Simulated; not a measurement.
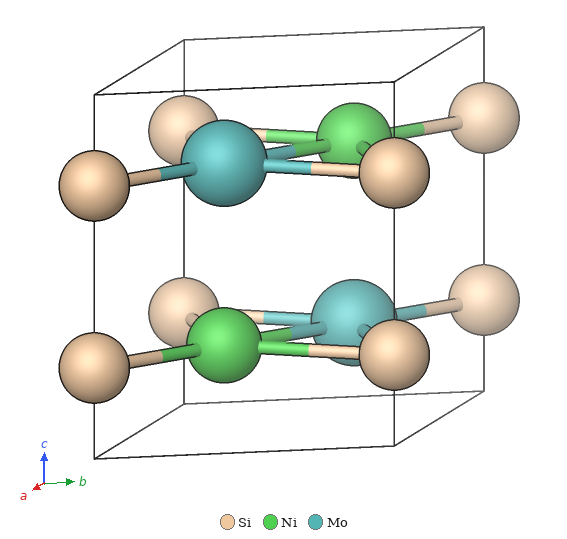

Structure drawing (ball-and-stick), viewed slightly off an axis. One conventional unit cell is outlined, and atoms on its boundary appear in each equivalent place. Cell: a = 4.36 Å, b = 4.36 Å, c = 5.25 Å, α = 90.00°, β = 90.00°, γ = 120.00°.

Origin of the cell: a random cell made by a generator, so it need not be a real form of the compound. Earlier steps of the study may have refined or changed the cell and positions. A calculation with the program used it as input.

> What structure is drawn here?

Formula: SiNiMo. The atoms follow space group P6_3/mmc (No. 194); the Bravais lattice is primitive hexagonal. Cell content 2 Si, 2 Ni, 2 Mo; Z = 2. Counting atoms within bonding range gives coordination numbers of Si 6, Ni 6 and Mo 6. Not all metal-metal contacts are counted.

Theory: DFT PBE, scalar-relativistic, plane waves, PAW. Numerical settings: an energy cutoff of 420 eV, a 12×12×8 sampling of the Brillouin zone, Gaussian smearing of 0.1 eV, collinear spins.

> Which atoms carry magnetic moments in this run, and how do they order?

The state reached is ferromagnetic. Sizes: Ni 0.4 μB and Mo 0.6 μB; net moment 2.2 μB in the run's cell of 6 atoms.

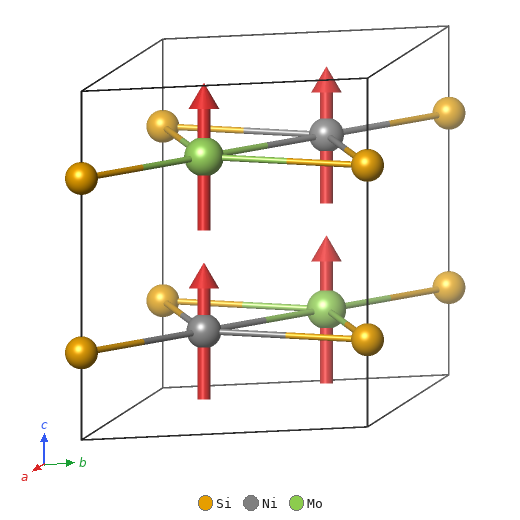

Site moments above 0.25 μB as arrows, small induced ones on non-metal atoms left out (red along the largest or up, blue against, purple across). The run's cell of 6 atoms is drawn.

> Is it conducting or gapped at this level?

A metal: bands cross the Fermi level.

> How are the electrons shared out in a Bader analysis?

Si -0.07 e; Ni -0.34 e; Mo +0.42 e.

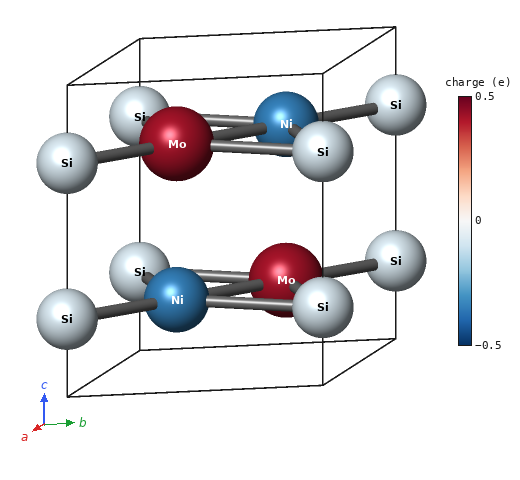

The atoms coloured by those charges. The run's cell of 6 atoms is drawn.

> Are forces and stress small enough to call this relaxed?

Yes. All forces vanish to within 0.01 eV/Å. The pressure is 0.0 GPa, close to zero.

Time and hardware: the run behind this (6 atoms in its input, 3 SCF iterations) took 3.5 min (wall time) on one thread of Arm Neoverse V1, with a peak memory of 0.82 GiB. Command: `dft run input.yaml --threads 1 --pin off --max-ram 2560MiB --backend cpu --events-out ev --progress --plain --runs-dir out`. The host was shared, so the time is rough. The program was a development build.
